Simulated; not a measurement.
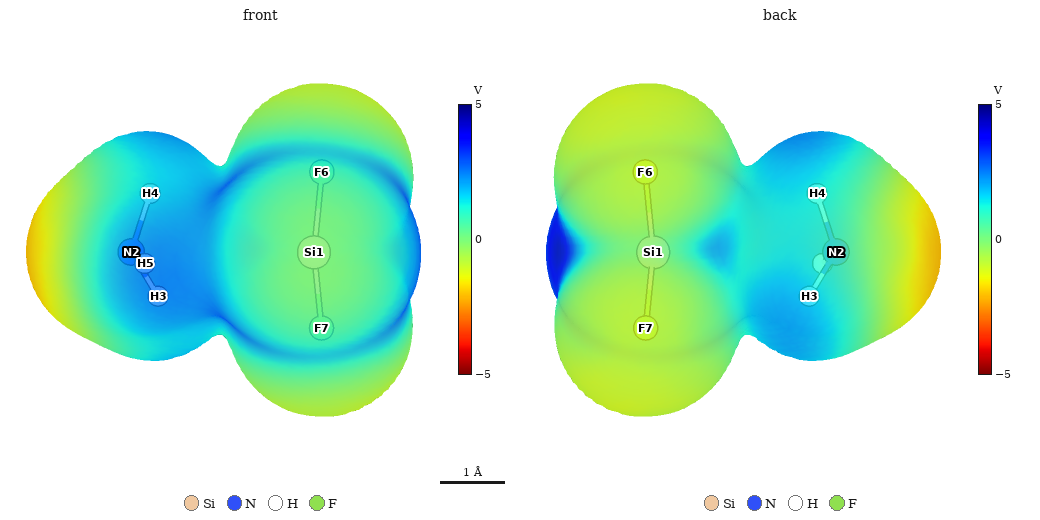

Figure 1: F2Si···NH3. The electrostatic potential painted on the density surface at 0.004 e/bohr³, seen from the front and from behind; red is negative and blue positive.

Not at a stationary point (largest force 1.1 eV/Å).

Computed with RHF/def2-SVP.

```json
{"atom": "Si", "x (Å)": "-0.0393", "y (Å)": "0.0897", "z (Å)": "-0.8296"}
{"atom": "N", "x (Å)": "1.4576", "y (Å)": "-0.1444", "z (Å)": "1.7800"}
{"atom": "H", "x (Å)": "0.6861", "y (Å)": "-0.7725", "z (Å)": "1.9092"}
{"atom": "H", "x (Å)": "1.1488", "y (Å)": "0.8095", "z (Å)": "1.8127"}
{"atom": "H", "x (Å)": "1.9445", "y (Å)": "-0.3422", "z (Å)": "0.8997"}
{"atom": "F", "x (Å)": "-0.6755", "y (Å)": "1.3979", "z (Å)": "-0.1281"}
{"atom": "F", "x (Å)": "-0.9711", "y (Å)": "-1.0380", "z (Å)": "-0.1446"}
```

Which sites attract a positive test charge, and which a negative one?

Answer. A positive charge is drawn to the negative regions and a negative charge to the positive ones. The most negative region (about −2.1 V) lies over N2, the most positive (about +4.1 V) over Si1. N2 is a likely acceptor of a hydrogen bond.

Timing: a run of the calculation behind this (7 atoms in its input) needed 18 s of wall time on one thread of Arm Neoverse V1, with a peak memory of 0.15 GiB. Command: `dft run input.yaml --threads 1 --pin off --max-ram 2048MiB --backend cpu --events-out ev --progress --plain --runs-dir out`. The host was shared with other jobs. The program was a development build.
